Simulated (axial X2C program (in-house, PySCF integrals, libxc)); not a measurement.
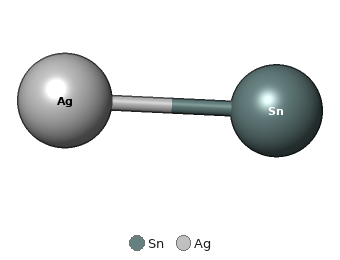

*The molecule at the reference distance of 2.651 Å.*

# Relativistic diatomic calculation, with input and output: SnAg

System: SnAg, single determinant with M_S = 1/2 and |Λ| = 1.
Method: HF, spin-free X2C-1e, Sn dyall-cv3z, Ag dyall-cv3z (cores contracted) (axial X2C program (in-house, PySCF integrals, libxc)).

Input file:
```
{"zs": [50, 47], "q": 0, "bas": ["dyall-cv3z", "dyall-cv3z"], "levels": ["PBE0", "HF", "BHandHLYP"], "cc": true, "r0": 2.68, "thr": -1.0, "nmax": 90, "npts": 10, "nst": 2, "ntry": 6}
```

The line is the task of a batch: nuclear charges, charge, bases, the levels to run, a first guess of the distance and further settings. This report covers HF without spin-orbit coupling. The log is that of the reference distance 2.651 Å.

Launched within a batch (the task file carries these settings):
```bash
python <driver script> task.json out
```

Output:
```
spin-free X2C-1e  HF
basis functions 279  fitting functions 1309  grid points 5802
iter        total energy     max residual
   1     -11486.679225879     4.88e-01
   2     -11486.720686542     9.46e-03
   3     -11486.722650135     1.84e-02
   4     -11486.723036550     6.95e-03
   5     -11486.723149666     9.44e-04
   6     -11486.723175313     1.41e-03
   7     -11486.723182950     5.96e-04
   8     -11486.723188740     4.49e-04
   9     -11486.723196413     1.12e-03
  10     -11486.723203317     1.05e-03
  11     -11486.723206845     4.17e-04
  12     -11486.723207640     5.80e-05
  13     -11486.723207751     6.85e-05
  14     -11486.723207770     2.77e-05
  15     -11486.723207774     3.11e-06
  16     -11486.723207774     4.31e-06
  17     -11486.723207774     1.65e-06
converged
one-electron -16759.54453863  Coulomb 5115.93336870  exact exchange -312.20537834  xc functional 0.00000000  nuclear repulsion 469.09334050
correlated 15  virtual 339  natural virtual 90  E(MP2) -0.502810370  MP2 remainder -0.050793627
iter   CCSD correlation   residual
   1     -0.418433213   1.71e-01
   2     -0.431665957   6.94e-02
   3     -0.434468062   3.33e-02
   4     -0.434387240   1.31e-02
   5     -0.434616723   5.89e-03
   6     -0.434685299   2.55e-03
   7     -0.434669012   1.16e-03
   8     -0.434681510   5.10e-04
   9     -0.434680390   2.58e-04
  10     -0.434680908   1.17e-04
  11     -0.434679653   5.10e-05
  12     -0.434679627   2.09e-05
  13     -0.434679418   8.40e-06
  14     -0.434679377   3.86e-06
  15     -0.434679356   1.87e-06
  16     -0.434679342   9.62e-07
(T) -0.017454987908149425  T1 0.0411  D1 0.1290  max T2 0.107
```

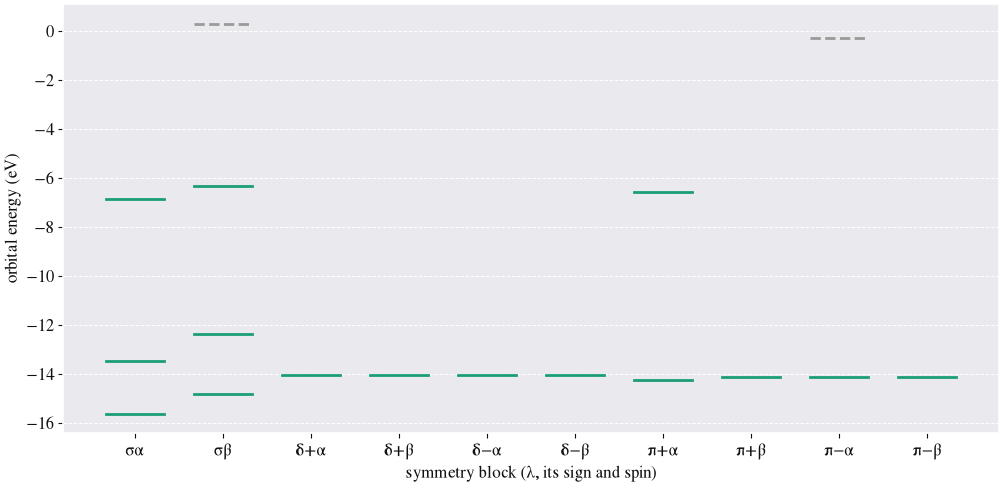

*Orbital energies near the frontier at 2.65 Å, filled (solid) and empty (dashed); a label such as π−α means λ = −1 and α spin.*

The highest filled orbital (σβ; 56 % Sn p, 36 % Ag s) lies at −6.35 eV, the lowest empty one (π−α; 75 % Sn p, 23 % Ag p) at −0.30 eV.

Outcome:

```tsv
quantity	value
outcome	not converged in a step after the SCF shown
largest ⟨S²⟩ along the curve	0.88
hardware	1 thread of Arm Neoverse N1, 16 GiB of memory available, shared host
wall time	13 s
peak memory	1.1 GiB
```

What went wrong:

The SCF whose log is shown converged, but a later step did not. The run therefore gave no full result. Hartree–Fock lacks correlation, so it usually binds too weakly. ⟨S²⟩ reaches 0.88 where a pure state of this multiplicity has 0.75, so the determinant is spin-contaminated.
